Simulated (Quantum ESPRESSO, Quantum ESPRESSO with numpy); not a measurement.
# Carriers in Cd2TeS (invented, CuAu-ordered zincblende type), part 7 of 7

Wanted: the gap, valleys, effective masses and constant-relaxation-time transport of Cd2TeS (invented, CuAu-ordered zincblende type).

Quantum ESPRESSO 7.5; DFT PBEsol, scalar-relativistic, plane waves, PseudoDojo norm-conserving pseudopotentials.

So far. Step 6 (Bands along a path): The path shows a direct gap of 0.43 eV (valence top at Γ, conduction bottom at Γ). Step 7 (Curvature at the band edges): The refined gap is 0.430 eV, within a few meV of the value on the ground-state mesh. Spin–orbit coupling is left out, and with these heavy atoms it can move the edges and change the masses.

## 8. Transport from the interpolated bands (continued)

Rigid bands, constant relaxation time; rows that the mesh does not resolve are left out; y agrees with x. Transport, by row, the first 40 of 41 rows:

| T (K) | doping (cm^-3, + holes) | mu - E_VBM (eV) | S x (uV/K) | S z (uV/K) | sigma/tau x (1/(Ω m s)) | sigma/tau z (1/(Ω m s)) | kappa_e/tau x (W/(m K s)) | kappa_e/tau z (W/(m K s)) | S² sigma/tau x (W/(m K² s)) | S² sigma/tau z (W/(m K² s)) | R_H, B along z (cm³/C) | Lorenz number (1e-8 V²/K²) | conductivity mass (m_e) | minority/majority carriers | mean S with tau ~ 1/DOS (uV/K) |
| --- | --- | --- | --- | --- | --- | --- | --- | --- | --- | --- | --- | --- | --- | --- | --- |
| 300 | -1.00e21 | 1.72 | -18.5 | -15.4 | 5.83e19 | 6.57e19 | 4.30e14 | 4.77e14 | 2.00e10 | 1.55e10 | -0.00542 | 2.44 | 0.464 | 5.60e-31 | 5.2 |
| 300 | -3.00e20 | 1.294 | -14.8 | -16.2 | 2.48e19 | 2.85e19 | 1.82e14 | 2.04e14 | 5.46e9 | 7.45e9 | -0.0198 | 2.42 | 0.325 | 2.70e-23 | 1.8 |
| 300 | -1.00e20 | 0.9861 | -19.8 | -23.4 | 1.24e19 | 1.34e19 | 9.01e13 | 9.76e13 | 4.90e9 | 7.34e9 | -0.0618 | 2.42 | 0.221 | 1.20e-17 | -0.3 |
| 300 | -3.00e19 | 0.7487 | -31.3 | -31.1 | 5.60e18 | 5.77e18 | 3.99e13 | 4.17e13 | 5.49e9 | 5.60e9 | -0.209 | 2.39 | 0.149 | 3.90e-13 | -1.7 |
| 300 | 1.00e17 | 0.1573 | 745.5 | 724.8 | 5.57e15 | 3.39e15 | 3.67e10 | 2.54e10 | 3.10e9 | 1.78e9 | 40.8 | 2.26 | 0.582 | 1.60e-4 | 546.3 |
| 300 | 1.00e18 | 0.0976 | 548.9 | 529.4 | 5.57e16 | 3.38e16 | 3.15e11 | 2.02e11 | 1.68e10 | 9.49e9 | 4.1 | 1.91 | 0.582 | 1.50e-6 | 484.4 |
| 300 | 3.00e18 | 0.0687 | 454.4 | 435.4 | 1.68e17 | 1.01e17 | 9.48e11 | 6.07e11 | 3.46e10 | 1.92e10 | 1.36 | 1.91 | 0.581 | 1.70e-7 | 391.5 |
| 300 | 1.00e19 | 0.0361 | 351.4 | 333.7 | 5.62e17 | 3.36e17 | 3.19e12 | 2.03e12 | 6.94e10 | 3.74e10 | 0.397 | 1.92 | 0.579 | 1.40e-8 | 289.3 |
| 300 | 3.00e19 | 0.0034 | 259 | 245 | 1.71e18 | 9.92e17 | 9.83e12 | 6.15e12 | 1.15e11 | 5.95e10 | 0.123 | 1.95 | 0.574 | 1.30e-9 | 199 |
| 300 | 1.00e20 | -0.0415 | 164.4 | 160 | 5.80e18 | 3.16e18 | 3.47e13 | 2.06e13 | 1.57e11 | 8.10e10 | 0.0308 | 2.03 | 0.573 | 7.10e-11 | 110.3 |
| 300 | 3.00e20 | -0.1014 | 96.5 | 101.7 | 1.64e19 | 8.90e18 | 1.10e14 | 6.09e13 | 1.53e11 | 9.20e10 | 0.00768 | 2.25 | 0.608 | 2.30e-12 | 47.5 |
| 300 | 1.00e21 | -0.2028 | 65.9 | 57.9 | 4.54e19 | 2.62e19 | 3.58e14 | 1.77e14 | 1.97e11 | 8.79e10 | 0.00135 | 2.54 | 0.722 | 1.40e-14 | 10.4 |
| 600 | -3.00e20 | 1.287 | -28.9 | -30.4 | 2.47e19 | 2.81e19 | 3.63e14 | 4.11e14 | 2.06e10 | 2.60e10 | -0.02 | 2.45 | 0.328 | 7.20e-12 | 3.2 |
| 600 | -1.00e20 | 0.9763 | -39.3 | -42.4 | 1.22e19 | 1.32e19 | 1.76e14 | 1.91e14 | 1.89e10 | 2.37e10 | -0.0628 | 2.41 | 0.225 | 8.80e-9 | -0.2 |
| 600 | -3.00e19 | 0.7355 | -65.6 | -67.2 | 5.38e18 | 5.58e18 | 7.34e13 | 7.72e13 | 2.32e10 | 2.52e10 | -0.214 | 2.28 | 0.155 | 3.10e-6 | -14.7 |
| 600 | -1.00e19 | 0.587 | -110.3 | -111.1 | 2.26e18 | 2.33e18 | 2.85e13 | 2.96e13 | 2.75e10 | 2.88e10 | -0.644 | 2.11 | 0.123 | 1.60e-4 | -50.9 |
| 600 | -3.00e18 | 0.479 | -184.5 | -185.7 | 7.77e17 | 7.97e17 | 9.57e12 | 9.59e12 | 2.64e10 | 2.75e10 | -2.13 | 2.04 | 0.108 | 0.0044 | -114.5 |
| 600 | -1.00e18 | 0.4091 | -255.2 | -260.9 | 2.86e17 | 2.92e17 | 5.39e12 | 4.47e12 | 1.86e10 | 1.99e10 | -5.99 | 2.94 | - | 0.049 | -193.4 |
| 600 | -1.00e17 | 0.3382 | -237.4 | -295.5 | 9.34e16 | 9.07e16 | 8.67e12 | 5.38e12 | 5.27e9 | 7.92e9 | -16.6 | 13.6 | - | 0.67 | -299 |
| 600 | 1.00e17 | 0.317 | -145 | -249.7 | 7.20e16 | 6.62e16 | 1.09e13 | 6.82e12 | 1.51e9 | 4.13e9 | -18.6 | 22.6 | - | 0.67 | -333.3 |
| 600 | 1.00e18 | 0.2523 | 385.7 | 233.8 | 7.25e16 | 4.78e16 | 1.11e13 | 9.15e12 | 1.08e10 | 2.61e9 | -4.05 | 27.1 | - | 0.056 | -414.5 |
| 600 | 3.00e18 | 0.1979 | 517.7 | 475.8 | 1.65e17 | 9.42e16 | 6.60e12 | 5.46e12 | 4.43e10 | 2.13e10 | 0.449 | 7.32 | 0.601 | 0.0069 | -255.9 |
| 600 | 1.00e19 | 0.1351 | 451.7 | 438.7 | 5.30e17 | 2.93e17 | 8.21e12 | 4.77e12 | 1.08e11 | 5.64e10 | 0.252 | 2.61 | 0.625 | 6.20e-4 | 185.9 |
| 600 | 3.00e19 | 0.0761 | 362.1 | 352.3 | 1.58e18 | 8.69e17 | 2.10e13 | 1.05e13 | 2.07e11 | 1.08e11 | 0.0856 | 2.17 | 0.63 | 6.60e-5 | 257.4 |
| 600 | 1.00e20 | 0.0063 | 264.6 | 256 | 5.20e18 | 2.83e18 | 6.91e13 | 3.29e13 | 3.64e11 | 1.85e11 | 0.0238 | 2.16 | 0.639 | 5.20e-6 | 182.3 |
| 600 | 3.00e20 | -0.0694 | 186.4 | 176.6 | 1.50e19 | 8.06e18 | 2.08e14 | 9.32e13 | 5.20e11 | 2.51e11 | 0.00652 | 2.23 | 0.668 | 4.00e-7 | 104.9 |
| 600 | 1.00e21 | -0.1793 | 126.8 | 103.9 | 4.50e19 | 2.32e19 | 6.26e14 | 2.62e14 | 7.23e11 | 2.50e11 | 0.00112 | 2.23 | 0.747 | 1.40e-8 | 45.8 |
| 900 | -1.00e20 | 0.9601 | -60 | -64 | 1.19e19 | 1.29e19 | 2.54e14 | 2.77e14 | 4.29e10 | 5.29e10 | -0.0641 | 2.37 | 0.23 | 1.30e-5 | -2.4 |
| 900 | -3.00e19 | 0.7132 | -97.5 | -100.4 | 5.09e18 | 5.31e18 | 1.01e14 | 1.07e14 | 4.84e10 | 5.36e10 | -0.219 | 2.22 | 0.164 | 0.001 | -31.2 |
| 900 | -1.00e19 | 0.5575 | -149.3 | -153.7 | 2.12e18 | 2.18e18 | 4.81e13 | 4.51e13 | 4.72e10 | 5.16e10 | -0.64 | 2.45 | 0.135 | 0.023 | -88.1 |
| 900 | -3.00e18 | 0.4522 | -176.8 | -200.6 | 9.19e17 | 9.25e17 | 4.95e13 | 3.32e13 | 2.87e10 | 3.72e10 | -1.54 | 5.32 | - | 0.23 | -161.3 |
| 900 | -1.00e18 | 0.4111 | -149.4 | -201.6 | 6.52e17 | 6.34e17 | 6.32e13 | 3.81e13 | 1.46e10 | 2.58e10 | -2.06 | 9.43 | - | 0.6 | -194.8 |
| 900 | -1.00e17 | 0.3921 | -117 | -190.5 | 5.66e17 | 5.35e17 | 7.16e13 | 4.24e13 | 7.74e9 | 1.94e10 | -2.24 | 12.4 | - | 0.95 | -211.1 |
| 900 | 1.00e17 | 0.3879 | -107.7 | -186.6 | 5.50e17 | 5.16e17 | 7.36e13 | 4.35e13 | 6.38e9 | 1.80e10 | -2.26 | 13.1 | - | 0.95 | -214.7 |
| 900 | 1.00e18 | 0.3698 | -57 | -161.8 | 4.93e17 | 4.44e17 | 8.18e13 | 4.88e13 | 1.60e9 | 1.16e10 | -2.3 | 16.5 | - | 0.61 | -230.5 |
| 900 | 3.00e18 | 0.3349 | 84.1 | -69.7 | 4.41e17 | 3.54e17 | 9.27e13 | 5.96e13 | 3.12e9 | 1.72e9 | -1.89 | 22 | - | 0.26 | -260.4 |
| 900 | 1.00e19 | 0.2611 | 369.1 | 243 | 6.00e17 | 3.61e17 | 7.59e13 | 6.04e13 | 8.18e10 | 2.13e10 | -0.317 | 15.1 | - | 0.041 | -299.4 |
| 900 | 3.00e19 | 0.1773 | 412.6 | 371.5 | 1.48e18 | 7.76e17 | 5.36e13 | 3.70e13 | 2.51e11 | 1.07e11 | 0.0326 | 4.3 | 0.684 | 0.0049 | -176.8 |
| 900 | 1.00e20 | 0.0796 | 332.7 | 309.5 | 4.74e18 | 2.42e18 | 9.49e13 | 4.32e13 | 5.25e11 | 2.32e11 | 0.0166 | 2.17 | 0.71 | 4.20e-4 | 119.2 |
| 900 | 3.00e20 | -0.0179 | 248.7 | 225.5 | 1.38e19 | 6.93e18 | 2.55e14 | 1.03e14 | 8.56e11 | 3.53e11 | 0.00492 | 1.97 | 0.733 | 4.00e-5 | 141.9 |

Mean of the diagonal. Seebeck coefficient against p-type doping:

| p-type doping (cm^-3) | 300 K (μV/K) | 600 K (μV/K) | 900 K (μV/K) |
| --- | --- | --- | --- |
| 1.0e17 | 739 | -180 | -134 |
| 1.0e18 | 542 | 335 | -91.9 |
| 3.0e18 | 448 | 504 | 32.8 |
| 1.0e19 | 346 | 447 | 327 |
| 3.0e19 | 254 | 359 | 399 |
| 1.0e20 | 163 | 262 | 325 |
| 3.0e20 | 98.2 | 183 | 241 |
| 1.0e21 | 63.2 | 119 | 158 |

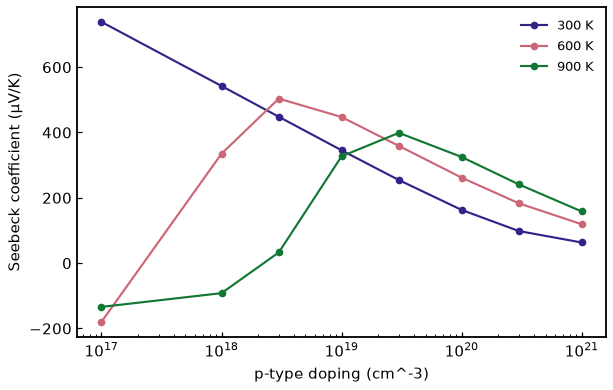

Seebeck coefficient against p-type doping.

The density of states has structure finer than the step of the table below, so its rows give means over 0.2 eV, whole bins alone (the curve runs from -1.5 to 1.92 eV). Peaks (eV: height): -1.10: 3.32, -0.98: 3.14, -0.84: 2.51, -0.30: 2.83.

The density of states by energy, zero at the valence-band maximum; means over each step:

| energy (eV) | density of states (states/eV/cell) |
| --- | --- |
| -1.4 | 2.84 |
| -1.2 | 2.75 |
| -1.0 | 2.87 |
| -0.8 | 2.12 |
| -0.6 | 2.23 |
| -0.4 | 2.56 |
| -0.2 | 1.25 |
| 0.0 | 0.146 |
| 0.2 | 0 |
| 0.4 | 0.00120 |
| 0.6 | 0.0110 |
| 0.8 | 0.0268 |
| 1.0 | 0.0515 |
| 1.2 | 0.0862 |
| 1.4 | 0.132 |
| 1.6 | 0.232 |
| 1.8 | 0.461 |

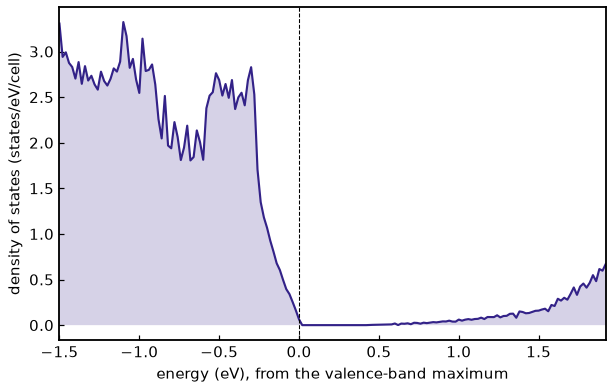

Density of states against energy.

The hot, lightly doped rows show conduction by both carriers. Its onset is set by the gap, which a semilocal level does not get right.

Settings: bands on 14×14×10 points, 1380 star functions (5 a point), sums on 81×81×60; no shift of the gap.

The thermal density-of-states mass of electrons, 0.082 mₑ, differs from 0.062 mₑ from the curvature and the valley count: the sum on the mesh is rough for so light a band.

## 9. What came out

```
gap                                                      : 0.430 eV, direct
valence-band maximum                                     : Γ
conduction-band minimum                                  : Γ
electron masses (mₑ)                                     : 0.0585, 0.0585, 0.0697
hole masses along [100], from the top branch down (mₑ)   : 4.63, 0.0531
hole masses along [001], from the top branch down (mₑ)   : 0.757, 0.757
Seebeck coefficient at 300 K, p-type 1e19 cm⁻³ (x, y, z) : 351, 351, 334 µV/K
```

Cd2TeS (invented, CuAu-ordered zincblende type) has a direct gap of 0.43 eV at this level, from Γ to Γ, with conductivity masses of 0.062 mₑ (from the curvature) for electrons and 0.58 mₑ (thermal average) for holes. It turns non-parabolic quickly (2 per eV), so the mass rises with filling. The valence top is 2-fold degenerate, so holes have several branches whose masses depend on direction. At 1e20 cm⁻³ and 300 K the power factor over τ is larger for holes, by a factor of 23; equal relaxation times are assumed, which favours heavy bands. At low doping and high temperature, carriers excited across this gap cut the Seebeck coefficient and raise the Lorenz number. Between 1e17 and 1e18 cm⁻³ the Seebeck coefficient of holes falls by 196 µV/K, the (k/e) ln 10 = 198 µV/K a decade of a non-degenerate gas. Semilocal functionals usually give gaps that are too small, and light masses that are too light along with them. Spin–orbit coupling is left out, which can shift and split bands of the heavier elements. The structure was built on a prototype and is not known to exist; its stability against other structures was not tested.

Wall times in the study that this comes from, which may hold more runs than are used here (Quantum ESPRESSO's pw.x, PBEsol, Cd2TeS, 4 atoms, cutoff 102 Ry), all on 4 MPI ranks of Arm Neoverse V2, shared host:

| run | k-mesh | dense mesh | runs | wall time |
| --- | --- | --- | --- | --- |
| SCF | 4×4×4 | – | 1 | 32 s |
| cell relaxation | 6×6×4 | – | 1 | 14 min |
| SCF | 6×6×4 | – | 1 | 73 s |
| states at fixed density | 14×14×10 | 14×14×10 | 1 | 4.3 min |
| bands at fixed density | – | – | 2 | 88 s to 3 min each |

Each time is that of one step. Some steps read the files of earlier runs, which need not all be listed here.

[Launcher and loader lines and one remark on files are left out of these logs.]

[Logs are printed without paths, hosts, clocks, repeated set-up lines and the standing remarks that a program may print on its own settings, such as how far it seeks lower states.]

[Hosts, paths, dates, database ids (printed as entryN), source tags and the programs' standing remarks are cut or masked in the printed files.]
